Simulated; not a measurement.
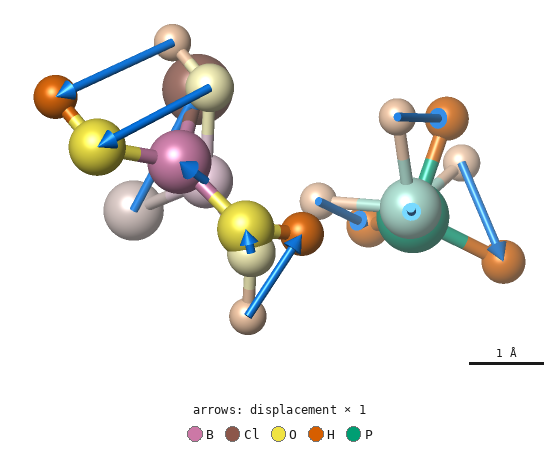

A relaxation of BPH$_{5}$O$_{2}$Cl. The starting structure is drawn faded, the final one solid; blue arrows show the displacements, at their true length. The two geometries are superimposed by the best rigid fit.

Style: ball-and-stick. Shown at a tilt.

The run was meant to prepare an end point of a later path (reaction) calculation, from a guessed geometry; whether the relaxed structure still is that end point isn't judged here.

Computed with RKS PBE-D4/def2-SVP. Set-up: no spin polarisation; force threshold 0.03 eV/Å; at most 50 steps.

### What happened in the run?

The energy falls by 25.7 kJ/mol in 36 accepted moves (38 points after the start). The largest force component goes from 0.65 to 0.029 eV/Å. The line search rejected the trial steps at points 32, 36 of the run, counted from 0. The atom that moves furthest after the best rigid fit is an H atom (1.94 Å). Largest moves by element: H 1.94 Å, Cl 1.91 Å, O 1.86 Å, B 0.58 Å, P 0.34 Å. Among the contacts that change: B–Cl 1.840 → 1.822 Å, H–O 0.973 → 0.987 Å, B–O 1.356 → 1.348 Å, H–P 1.429 → 1.435 Å. Bond angles that change, for instance: H–P–H 92.4° → 94.7°.

Limits of the set-up: the start holds two separate molecules, 2.5 Å apart at their closest, whose relative position is a soft coordinate.

Cost: the PBE-D4/def2-SVP relaxation behind this (10 atoms in its input) took 60 s of wall time on 2 threads of Arm Neoverse V2, with a peak memory of 0.15 GiB. Launch command: `dft run input.yaml --threads 2 --pin off --max-ram 3072MiB --backend cpu --events-out ev --progress --plain --runs-dir out`. The host was shared with other jobs. The program was a development build.
